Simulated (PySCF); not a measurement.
**C4H11F3N2Si: density, localisation and related maps**

```xyz
21

C     3.0115   -0.5268   -0.7057
C     2.0236   -0.6142    0.4536
N     1.0124    0.4192    0.4152
Si   -0.3996    0.3073   -0.5387
N    -1.4305   -0.8496    0.1819
C    -2.8206   -1.0720   -0.1632
C    -1.2831    2.0165   -0.3001
F    -1.7241    2.2470    0.9503
F    -2.3659    2.1482   -1.0999
F    -0.4833    3.0645   -0.6065
H     3.5167    0.4361   -0.7001
H     3.7590   -1.3114   -0.6245
H     2.4862   -0.6355   -1.6507
H     1.5118   -1.5772    0.4256
H     2.5643   -0.5411    1.4024
H     1.4198    1.3343    0.5424
H    -0.2368    0.2085   -2.0012
H    -1.0090   -1.6721    0.5863
H    -3.2549   -0.1403   -0.5145
H    -2.9355   -1.8238   -0.9494
H    -3.3706   -1.4006    0.7194
```

Geometry: GFN2-xTB.

Theory: PBE0/pcSseg-1, SCF density, gas phase, non-relativistic in PySCF.

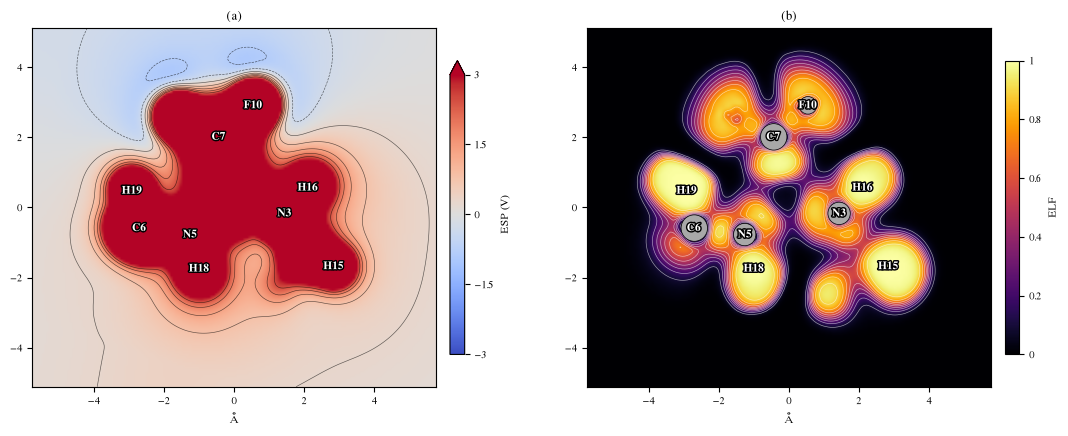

Figure 1. (a) molecular electrostatic potential; (b) ELF on the plane of atoms N5, C6 and H19. Grey discs cover the atomic cores in the ELF map.

**Interpret the plot.**

The plane passes through N, C, F and H nuclei. C–F (1.35 Å): the ELF peaks at about 0.85 between the atoms, as expected for a shared but strongly polarised pair. C–N (1.45 Å): the ELF peaks at about 0.95 between the atoms, as expected for a covalent bond. N–H (1.01 Å): the ELF climbs to about 1 towards the hydrogen, as it does in any bond to H (a covalent bond by its length). C–H (1.09 Å): the ELF climbs to about 1 towards the hydrogen: a covalent bond by its length. The ELF also peaks beside F9 and F10, away from the bonds: lone-pair regions. In this plane, outside the dense part of the molecule, the potential is most negative (−0.9 V) near F9, which lies off the plane.

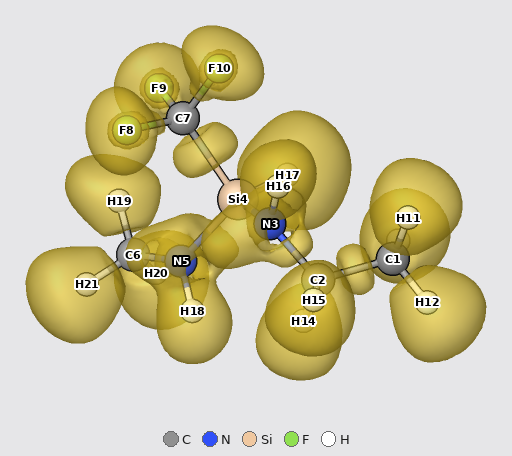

Figure 2. Isosurface of the ELF at 0.75 (yellow), seen at a tilt. Core shells and regions of very low density are left out.

**Where are the electrons localised?**

The ELF exceeds this value in one region between bonded C–C atoms (shared pairs), one region between bonded C–Si atoms (shared pairs), nine regions around hydrogen nuclei, three regions on F in which the atom's valence shell and bonds are merged and two joined regions spread over several atoms (H, N), in which their bonds and any lone pairs are merged.

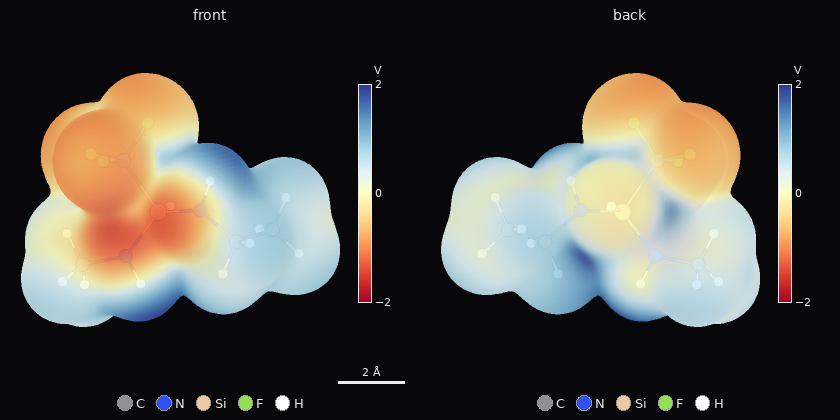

Figure 3. The molecular electrostatic potential painted on the density surface at 0.002 e/bohr³, seen from the front and from behind; red is negative and blue positive.

**Describe the electrostatic potential map.**

The most negative region (about −1.3 V) lies over N3 and N5, the most positive (about +1.8 V) over Si4 and H18.

**What dipole moment does the calculation give?**

Its dipole moment is 3.73 D.

Cost: the PBE0/pcSseg-1 NMR shielding run behind this (21 atoms in its input) took 96 s of wall time on one thread of Intel Xeon Platinum 8259CL, with a peak memory of 1.1 GiB. The host was shared with other jobs, which can slow a run.
